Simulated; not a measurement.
# OCH3 on Zr(0001), fcc start, 2x2 cell: work function, bands and core levels, part 2 of 4

Aim: how the adsorbate changes the work function, the valence spectrum and the core levels in OCH3 on Zr(0001), fcc start, 2x2 cell.

DFT, PBE, plane-wave PAW, default files, scalar-relativistic.

So far, work function, upper face (eV): step 2 (the clean face) 4.16.

### 3. Relaxing the atoms

System of this step: Zr16H3CO. The cell holds 21 atoms: 3 H, 1 C, 1 O and 16 Zr. Its edges and angles: a = 6.460 Å, b = 6.460 Å, c = 25.705 Å, α = 90.0°, β = 90.0°, γ = 60.0°. It derives from Zr. How the cell was made: adsorbate; added: OCH3; site: fcc; coverage 0.25 monolayer; cell: 2x2; on one face. Regions: ad, 5 atoms (3 H, 1 C and 1 O); L1, 4 atoms (4 Zr); L2, 4 atoms (4 Zr); L3, 4 atoms (4 Zr); rest, 4 atoms (4 Zr). Vacuum lies along c.

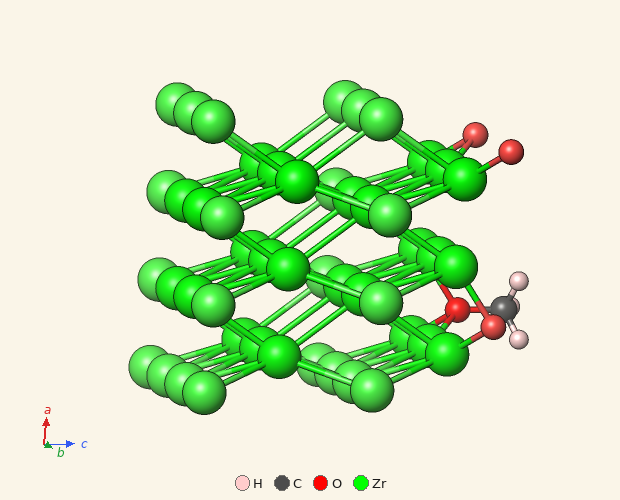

The cell of this step (hydrogen pink, carbon dark grey, oxygen red, zirconium green). Some periodic images of atoms are drawn too.

The cut or typed positions aren't at rest, and spectra shift with geometry, so the relaxation comes first. 8 atoms are held to stand for the bulk. A dipole correction cancels the field between unlike faces.

File input.yaml:

```yaml
crystal:
  lattice:
    - [6.46, 0.0, 0.0]
    - [3.23, 5.5945241084, 0.0]
    - [0.0, 0.0, 25.705]
  atoms:
    - { symbol: H, position: [0.329158982, 0.166666667, 0.708227971] }
    - { symbol: H, position: [0.011024779, 0.325750797, 0.708227971] }
    - { symbol: H, position: [0.167633235, 0.007582537, 0.708227971] }
    - { symbol: C, position: [0.167765147, 0.166666667, 0.693444855] }
    - { symbol: O, position: [0.169152264, 0.166666667, 0.638202684] }
    - { symbol: Zr, position: [0.0, 0.0, 0.593464307] }
    - { symbol: Zr, position: [0.5, 0.0, 0.593464307] }
    - { symbol: Zr, position: [0.0, 0.5, 0.593464307] }
    - { symbol: Zr, position: [0.5, 0.5, 0.593464307] }
    - { symbol: Zr, position: [0.833333333, 0.333333333, 0.492900214] }
    - { symbol: Zr, position: [0.333333333, 0.333333333, 0.492900214] }
    - { symbol: Zr, position: [0.833333333, 0.833333333, 0.492900214] }
    - { symbol: Zr, position: [0.333333333, 0.833333333, 0.492900214] }
    - { symbol: Zr, position: [0.0, 0.0, 0.392336121] }
    - { symbol: Zr, position: [0.5, 0.0, 0.392336121] }
    - { symbol: Zr, position: [0.0, 0.5, 0.392336121] }
    - { symbol: Zr, position: [0.5, 0.5, 0.392336121] }
    - { symbol: Zr, position: [0.833333333, 0.333333333, 0.291772029] }
    - { symbol: Zr, position: [0.333333333, 0.333333333, 0.291772029] }
    - { symbol: Zr, position: [0.833333333, 0.833333333, 0.291772029] }
    - { symbol: Zr, position: [0.333333333, 0.833333333, 0.291772029] }
kpoints:
  mp_grid: { grid: [6, 6, 1] }
scf:
  occupations: { method: fermi_dirac, width: 0.05 }
  n_extra_bands: 16
hamiltonian:
  xc: pbe
  pseudopotentials: { kind: paw }
output:
  forces: true
  write_potential: true
  volumetric_format: []
efield:
  axis: 3
  dipole_correction: true
relax:
  f_tol: 0.03
  max_steps: 45
  constraints: [{ sites: [13, 14, 15, 16, 17, 18, 19, 20] }]
```

Run with:

```bash
$ dft run input.yaml --threads 8 --pin off --max-ram 20480MiB --backend cpu --events-out ev --progress --plain --runs-dir out
```

Numbers of over 12 decimals in the logs are rounded to 6 here.

The program printed:

```text
[...]
Crystal: 21 atoms, lattice volume = 928.995 Å³
Basis set: ecut = 420 eV, 18133 PW (Γ), exchange–correlation on 90×90×360 points (8 copies of the dense FFT grid, shifted against one another)
Bands: 119, of which v1, the nominal top of the filled ones, is band 103 counted from 1 (102 counted from 0)
Symmetry: 1 space group operations
[...]
k-points: 20 of 36 (time reversal used)
[...]
SCF iter   1: F=—  HF=-67802.436543 eV  |F-HF|=—  |Δ(HF+E_count)|=         —  Δρ=8.54e-3  dr2=3.16e1  ethr=1.77e-3  p=0.318 e·Å  D=6.19e-2 V/Å  ΔV_dip=-1.59 eV  dr2_dipole=1.98e1  V_vac-E_F(+/−)=2.69/4.29 eV  ⟨swp⟩=7.8  Hψ=10556  notcnv=0
[...]
SCF iter   7: F=-67802.096206 eV  HF=-67802.096211 eV  |F-HF|=4.30e-6  |Δ(HF+E_count)|=   1.67e-6  Δρ=1.76e-5  dr2=6.92e-6  ethr=1.10e-8  p=0.232 e·Å  D=4.52e-2 V/Å  ΔV_dip=-1.16 eV  dr2_dipole=6.19e-7  V_vac-E_F(+/−)=3.03/4.19 eV  ⟨swp⟩=13.9  Hψ=23912  notcnv=0
[...]
SCF 1 converged in 7 iterations: F = -67802.096206 eV  dr2 = 6.92e-6
[...]
relax step   1: F+E_penalty+E_count = -67802.09620625 eV  Δ(F+E_penalty+E_count) = +0.000e0 eV  max|allowed force component| = 9.612e-1 eV/Å  Δτ_max = 0.0000 Å  (7 SCF iters, dr2 threshold 2.25e-5 eV, accepted)
[...]
SCF iter   6: F=-67802.333046 eV  HF=-67802.333051 eV  |F-HF|=4.65e-6  |Δ(HF+E_count)|=   1.19e-5  Δρ=3.42e-5  dr2=1.95e-5  ethr=2.82e-8  p=0.243 e·Å  D=4.73e-2 V/Å  ΔV_dip=-1.22 eV  dr2_dipole=8.63e-7  V_vac-E_F(+/−)=2.99/4.21 eV  ⟨swp⟩=12.4  Hψ=23620  notcnv=0
[...]
SCF 2 converged in 6 iterations: F = -67802.333046 eV  dr2 = 1.95e-5
[...]
relax step   2: F+E_penalty+E_count = -67802.33304638 eV  Δ(F+E_penalty+E_count) = -2.368e-1 eV  max|allowed force component| = 5.084e-1 eV/Å  Δτ_max = 0.1949 Å  (6 SCF iters, dr2 threshold 5.77e-5 eV, accepted)
[...]
SCF iter   6: F=-67802.387897 eV  HF=-67802.387899 eV  |F-HF|=2.08e-6  |Δ(HF+E_count)|=   1.62e-5  Δρ=2.28e-5  dr2=7.99e-6  ethr=7.88e-9  p=0.236 e·Å  D=4.60e-2 V/Å  ΔV_dip=-1.18 eV  dr2_dipole=1.26e-8  V_vac-E_F(+/−)=3.02/4.20 eV  ⟨swp⟩=13.6  Hψ=24548  notcnv=0
[...]
SCF 3 converged in 6 iterations: F = -67802.387897 eV  dr2 = 7.99e-6
relax step   3: F+E_penalty+E_count = -67802.38789738 eV  Δ(F+E_penalty+E_count) = -5.485e-2 eV  max|allowed force component| = 2.384e-1 eV/Å  Δτ_max = 0.1077 Å  (6 SCF iters, dr2 threshold 1.62e-5 eV, accepted)
[... from here on, the SCF cycles and remarks between the steps are left out ...]
relax step   4: F+E_penalty+E_count = -67802.39179867 eV  Δ(F+E_penalty+E_count) = -3.901e-3 eV  max|allowed force component| = 1.759e-1 eV/Å  Δτ_max = 0.0593 Å  (5 SCF iters, dr2 threshold 1.25e-5 eV, accepted)
relax step   5: F+E_penalty+E_count = -67802.39347477 eV  Δ(F+E_penalty+E_count) = -1.676e-3 eV  max|allowed force component| = 1.430e-2 eV/Å  Δτ_max = 0.0578 Å  (4 SCF iters, dr2 threshold 6.80e-6 eV, accepted)
relax step   6: F+E_penalty+E_count = -67802.39347547 eV  Δ(F+E_penalty+E_count) = -7.011e-7 eV  max|allowed force component| = 1.456e-2 eV/Å  Δτ_max = 0.0000 Å  (4 SCF iters, accepted)
relax step   7: F+E_penalty+E_count = -67802.39161236 eV  Δ(F+E_penalty+E_count) = +1.863e-3 eV  max|allowed force component| = 2.813e-1 eV/Å  Δτ_max = 0.1322 Å  (7 SCF iters, rejected (line search))
relax step   8: F+E_penalty+E_count = -67802.39446315 eV  Δ(F+E_penalty+E_count) = -9.877e-4 eV  max|allowed force component| = 3.474e-2 eV/Å  Δτ_max = 0.0604 Å  (6 SCF iters, accepted)
relax step   9: F+E_penalty+E_count = -67802.39426185 eV  Δ(F+E_penalty+E_count) = +2.013e-4 eV  max|allowed force component| = 1.632e-1 eV/Å  Δτ_max = 0.0975 Å  (6 SCF iters, dr2 threshold 1.21e-6 eV, rejected (line search))
relax step  10: F+E_penalty+E_count = -67802.39400323 eV  Δ(F+E_penalty+E_count) = +4.599e-4 eV  max|allowed force component| = 9.142e-2 eV/Å  Δτ_max = 0.0488 Å  (6 SCF iters, rejected (line search))
relax step  11: F+E_penalty+E_count = -67802.39487840 eV  Δ(F+E_penalty+E_count) = -4.152e-4 eV  max|allowed force component| = 5.077e-3 eV/Å  Δτ_max = 0.0236 Å  (7 SCF iters, accepted)
relax step  12: F+E_penalty+E_count = -67802.39548186 eV  Δ(F+E_penalty+E_count) = -6.035e-4 eV  max|allowed force component| = 3.578e-2 eV/Å  Δτ_max = 0.0488 Å  (6 SCF iters, accepted)
relax step  13: F+E_penalty+E_count = -67802.39567737 eV  Δ(F+E_penalty+E_count) = -1.955e-4 eV  max|allowed force component| = 1.112e-1 eV/Å  Δτ_max = 0.0733 Å  (6 SCF iters, accepted)
relax step  14: F+E_penalty+E_count = -67802.39638624 eV  Δ(F+E_penalty+E_count) = -7.089e-4 eV  max|allowed force component| = 4.882e-2 eV/Å  Δτ_max = 0.0142 Å  (4 SCF iters, dr2 threshold 1.24e-5 eV, accepted)
relax step  15: F+E_penalty+E_count = -67802.39671423 eV  Δ(F+E_penalty+E_count) = -3.280e-4 eV  max|allowed force component| = 7.462e-3 eV/Å  Δτ_max = 0.0253 Å  (6 SCF iters, accepted)
SCF iter   1: F=—  HF=-67802.397841 eV  |F-HF|=—  |Δ(HF+E_count)|=         —  Δρ=1.68e-3  dr2=9.16e-3  ethr=4.92e-5  p=0.239 e·Å  D=4.66e-2 V/Å  ΔV_dip=-1.20 eV  dr2_dipole=3.61e-5  V_vac-E_F(+/−)=3.00/4.20 eV  ⟨swp⟩=3.0  Hψ=4095  notcnv=0
[...]
SCF iter   6: F=-67802.397003 eV  HF=-67802.397003 eV  |F-HF|=1.50e-9  |Δ(HF+E_count)|=   1.73e-9  Δρ=8.50e-7  dr2=1.39e-8  ethr=4.88e-11  p=0.239 e·Å  D=4.66e-2 V/Å  ΔV_dip=-1.20 eV  dr2_dipole=5.79e-9  V_vac-E_F(+/−)=3.00/4.20 eV  ⟨swp⟩=9.3  Hψ=18179  notcnv=0
[...]
SCF 16 converged in 6 iterations: F = -67802.397003 eV  dr2 = 1.39e-8
relax step  16: F+E_penalty+E_count = -67802.39700271 eV  Δ(F+E_penalty+E_count) = -2.885e-4 eV  max|allowed force component| = 1.475e-2 eV/Å  Δτ_max = 0.0467 Å  (6 SCF iters, accepted)
NSCF: frozen V_eff on 20 k-points
[...]
SCF converged after 6 iterations
Free energy (F): -67802.397003 eV
[...]
Internal energy: -67802.171634 eV  (E = F + TS)
E sigma→0 (E₀):  -67802.284318 eV
Entropy (-TS):   -0.225369 eV (-10.732 meV/atom)
Fermi energy:    3.844776 eV
Dipole field:    D = 0.046595 V/Å  (p = 0.239215 e·Å, saw-weighted, corrected)
Work function:   Φ+ = 3.0050 eV   Φ− = 4.2024 eV
[...]
--- Forces (eV/Å), atoms counted from 1 ---
  atom   1  H     -0.00701211     0.00138607    -0.00466484
  atom   2  H      0.00223499    -0.00714933    -0.00485991
  atom   3  H      0.00464917     0.00528457    -0.00452212
  atom   4  C      0.00018396     0.00040696     0.01474781
  atom   5  O     -0.00084030     0.00016678    -0.00183859
  atom   6  Zr    -0.00844838    -0.00534070     0.00053417
  atom   7  Zr     0.00950941    -0.00522386    -0.00028602
  atom   8  Zr     0.00007171     0.01047534     0.00024810
  atom   9  Zr    -0.00015186     0.00000017    -0.00295504
  atom  10  Zr    -0.00241765     0.00164677     0.00090741
  atom  11  Zr     0.00253151     0.00114053     0.00099609
  atom  12  Zr    -0.00029488     0.00003693     0.00087243
  atom  13  Zr    -0.00012183    -0.00281293     0.00098297
  atom  14  Zr     0.03210194     0.01751826    -0.54816895
  atom  15  Zr    -0.03129470     0.01906665    -0.54798066
  atom  16  Zr    -0.00078519    -0.03659921    -0.54810270
  atom  17  Zr     0.00001060     0.00000718    -0.50248245
  atom  18  Zr    -0.03613815     0.02123766     0.55364537
  atom  19  Zr     0.03649432     0.02069893     0.55371534
  atom  20  Zr     0.00005139    -0.00000407     0.48552816
  atom  21  Zr    -0.00033747    -0.04194139     0.55369206
  max |Σ_I F_I| component: 8.64e-6 eV/Å
--- Band table (eV; the first three rows and the last of 20) ---
  k-point 0: bands = [... 99 lower, 3.9211, 4.0908, 4.3608, 4.4522, 4.5113, 4.5113, 4.6532, 4.6533, ... 12 higher]
  k-point 1: bands = [... 99 lower, 3.9150, 4.0467, 4.1746, 4.2178, 4.2883, 4.3105, 4.4570, 4.4919, ... 12 higher]
  k-point 2: bands = [... 99 lower, 3.7233, 3.7999, 3.8650, 3.8978, 3.9484, 3.9713, 4.0833, 4.1696, ... 12 higher]
  k-point 19: bands = [... 99 lower, 3.4945, 3.5221, 3.5642, 3.6700, 3.7055, 3.8080, 3.8666, 3.9803, ... 12 higher]
--- Relaxed structure (16 steps of the walk, 13 accepted, 0 SCFs on fresh bases) ---
  F+E_penalty+E_count = -67802.39700271 eV   max|allowed force component| = 1.475e-2 eV/Å
  atoms:
    - { symbol: H, position: [0.351416, 0.087667, 0.712106] }
    - { symbol: H, position: [0.060888, 0.351432, 0.712098] }
    - { symbol: H, position: [0.087652, 0.060903, 0.712093] }
    - { symbol: C, position: [0.166663, 0.166665, 0.697768] }
    - { symbol: O, position: [0.166706, 0.166660, 0.641524] }
    - { symbol: Zr, position: [-0.00143442, -0.00159852, 0.592506] }
    - { symbol: Zr, position: [0.503040, -0.00143692, 0.592510] }
    - { symbol: Zr, position: [-0.00160008, 0.503030, 0.592507] }
    - { symbol: Zr, position: [0.500029, 0.499997, 0.587980] }
    - { symbol: Zr, position: [0.837440, 0.331194, 0.496504] }
    - { symbol: Zr, position: [0.331215, 0.331383, 0.496507] }
    - { symbol: Zr, position: [0.833350, 0.833330, 0.495526] }
    - { symbol: Zr, position: [0.331390, 0.837418, 0.496506] }
    - { symbol: Zr, position: [0.0, 0.0, 0.392336121] }
    - { symbol: Zr, position: [0.5, 0.0, 0.392336121] }
    - { symbol: Zr, position: [0.0, 0.5, 0.392336121] }
    - { symbol: Zr, position: [0.5, 0.5, 0.392336121] }
    - { symbol: Zr, position: [0.833333, 0.333333333, 0.291772029] }
    - { symbol: Zr, position: [0.333333, 0.333333333, 0.291772029] }
    - { symbol: Zr, position: [0.833333, 0.833333333, 0.291772029] }
    - { symbol: Zr, position: [0.333333, 0.833333333, 0.291772029] }
```

Elapsed: 6.4 min, on 8 threads of Arm Neoverse V2, shared host; peak memory 4.6 GiB.

This run has no spin polarisation although its electron count is odd.

The steps of the relaxation:

```tsv
step	energy less that of the first step (eV)	largest force component (eV/Å)
1	0.0000	0.9612
2	-0.2368	0.5084
3	-0.2917	0.2384
4	-0.2956	0.1759
5	-0.2973	0.0143
6	-0.2973	0.0146
7	-0.2954	0.2813
8	-0.2983	0.0347
9	-0.2981	0.1632
10	-0.2978	0.0914
11	-0.2987	0.0051
12	-0.2993	0.0358
13	-0.2995	0.1112
14	-0.3002	0.0488
15	-0.3005	0.0075
16	-0.3008	0.0147
```

Relaxation steps 7, 9, 10 were tried and not accepted.

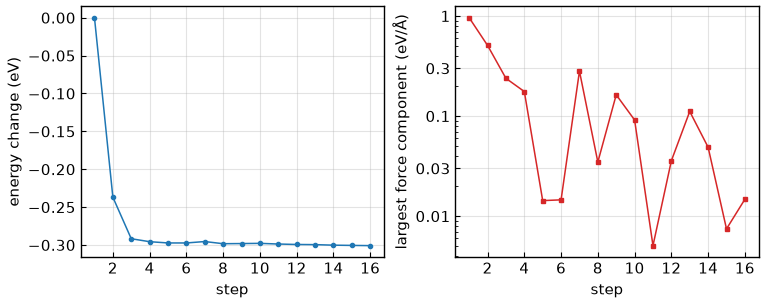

Energy and largest force along the relaxation.

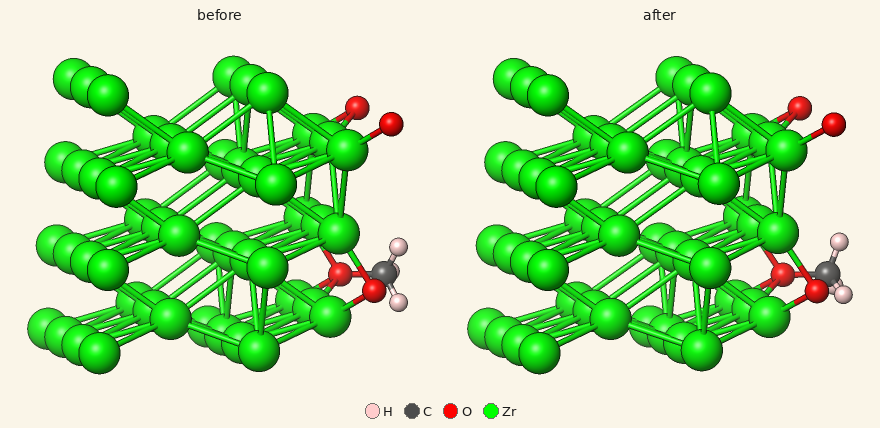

The structure before and after the relaxation, drawn at the same scale.

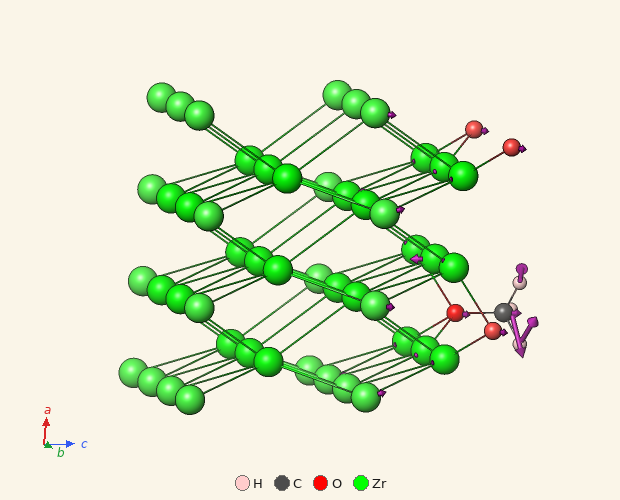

Displacements in the relaxation, exaggerated; the longest in the cell stands for 0.47 Å. Some periodic images of atoms are drawn too.

The atoms that moved most (Å):

```tsv
atom	dx	dy	dz	length
H1	-0.111	-0.442	0.100	0.467
H3	-0.344	0.298	0.099	0.466
H2	0.405	0.144	0.099	0.441
Zr9	0.000	0.000	-0.141	0.141
C4	-0.007	0.000	0.111	0.111
Zr11	-0.020	-0.011	0.093	0.095
Zr13	0.001	0.023	0.093	0.095
Zr10	0.020	-0.012	0.093	0.095
```

The relaxed structure:

```cif
data_structure
_symmetry_space_group_name_H-M 'P 1'
_symmetry_Int_Tables_number 1
_cell_length_a 6.4600
_cell_length_b 6.4600
_cell_length_c 25.7050
_cell_angle_alpha 90.000
_cell_angle_beta 90.000
_cell_angle_gamma 60.000
_cell_volume 928.99
loop_
_atom_site_label
_atom_site_type_symbol
_atom_site_fract_x
_atom_site_fract_y
_atom_site_fract_z
_atom_site_occupancy
H1 H 0.35142 0.08767 0.71211 1
H2 H 0.06089 0.35143 0.71210 1
H3 H 0.08765 0.06090 0.71209 1
C4 C 0.16666 0.16667 0.69777 1
O5 O 0.16671 0.16666 0.64152 1
Zr6 Zr 0.99857 0.99840 0.59251 1
Zr7 Zr 0.50304 0.99856 0.59251 1
Zr8 Zr 0.99840 0.50303 0.59251 1
Zr9 Zr 0.50003 0.50000 0.58798 1
Zr10 Zr 0.83744 0.33119 0.49650 1
Zr11 Zr 0.33121 0.33138 0.49651 1
Zr12 Zr 0.83335 0.83333 0.49553 1
Zr13 Zr 0.33139 0.83742 0.49651 1
Zr14 Zr 0.00000 0.00000 0.39234 1
Zr15 Zr 0.50000 0.00000 0.39234 1
Zr16 Zr 0.00000 0.50000 0.39234 1
Zr17 Zr 0.50000 0.50000 0.39234 1
Zr18 Zr 0.83333 0.33333 0.29177 1
Zr19 Zr 0.33333 0.33333 0.29177 1
Zr20 Zr 0.83333 0.83333 0.29177 1
Zr21 Zr 0.33333 0.83333 0.29177 1
```

Numbers from this step:

* free energy: -67802.3970 eV
* energy at zero smearing: -67802.2843 eV
* smearing term TS: 0.2254 eV
* Fermi energy: 3.845 eV
* symmetry operations: 1
* work function, upper face: 3.004 eV
* work function, lower face: 4.203 eV

The relaxation ends 14 meV an atom lower, with a largest force component of 0.015 eV/Å on the free atoms. For the work function, upper face, step 2 gave 4.16 eV; this run, with 21 atoms, gives 3.00 eV (-28 %).

(Part 2 of 4 ends here.)

[Logs are printed without paths, hosts, clocks, repeated set-up lines and the standing remarks that a program may print on its own settings, such as how far it seeks lower states.]

[Hosts, paths, dates, database ids (printed as entryN), source tags and the programs' standing remarks are cut or masked in the printed files.]

[Maps of the electrostatic potential energy from the program leave out the sawtooth potential of an applied field or a dipole correction, so their vacuum need not be flat; work functions include it.]
